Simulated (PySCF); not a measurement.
BH$_{3}$F (charge −1): single-point calculation

- system: BH$_{3}$F, charge −1, multiplicity 3
- method: CCSD(T)/STO-6G, ROHF (PySCF 2.14.0)

The run did not end well. The geometry is that of the parent species in another charge or spin state. The geometry comes from this level: GFN2-xTB.

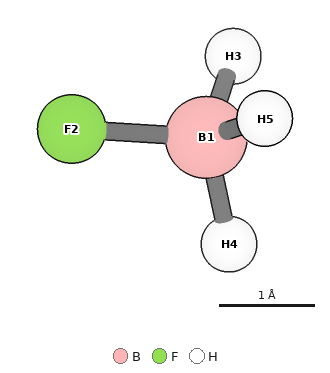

**Figure 1.** The structure as given in the input (ball-and-stick view, seen at a tilt; atoms are numbered from 1 in the order of the input).

### Input file (job.py)
```python
from pyscf import gto, scf, cc

system = gto.Mole()
system.atom = '''
B     -0.067558     0.055331    -0.064043
F      1.616755    -1.356653     1.562747
H     -2.016980     0.499285     1.111348
H     -0.518843    -1.230760    -1.941769
H      0.986607     2.032778    -0.668283
'''
system.unit = 'bohr'
system.charge = -1
system.spin = 2
system.verbose = 3
system.max_memory = 1860
system.basis = 'sto-6g'
system.build()

mf = scf.ROHF(system)
mf.conv_tol = 1e-10
mf.kernel()
if not mf.converged:
    mf = mf.newton().run(mf.mo_coeff, mf.mo_occ)

mycc = cc.CCSD(mf, frozen=2)
mycc.kernel()
e_t = mycc.ccsd_t()
e_tot = mycc.e_tot + e_t
print('Final energy', e_tot)
```

Hardware: 1 thread of Arm Neoverse V1, 24 GiB of memory available, shared host.

Run as:
```bash
OMP_NUM_THREADS=1 python job.py
```

### The program's output
```
converged SCF energy = -124.76075542007

WARN: RCCSD method does not support ROHF method. ROHF object is converted to UHF object and UCCSD method is called.

UCCSD not converged
E(UCCSD) = -124.8204844744132  E_corr = -0.05972905434334779
UCCSD(T) correction = -0.000468051188091468
Final energy -124.8209525256013
```

### What the run reported

- outcome: not converged
- total energy: −124.820953 hartree
- SCF energy: −124.760755 hartree
- correlation energy: −0.060197 hartree
- (T) correction: −0.000468 hartree
- basis functions: 13
- T1 diagnostic: 0.017
- ⟨S²⟩: 2.000
- wall time: 1.4 s
- peak memory: 0.12 GiB

### What went wrong

The run did not converge. Its last values are not results. The record of the run, not the program, notes: dipole of an ion depends on the origin; ROHF orbitals without semicanonical step.
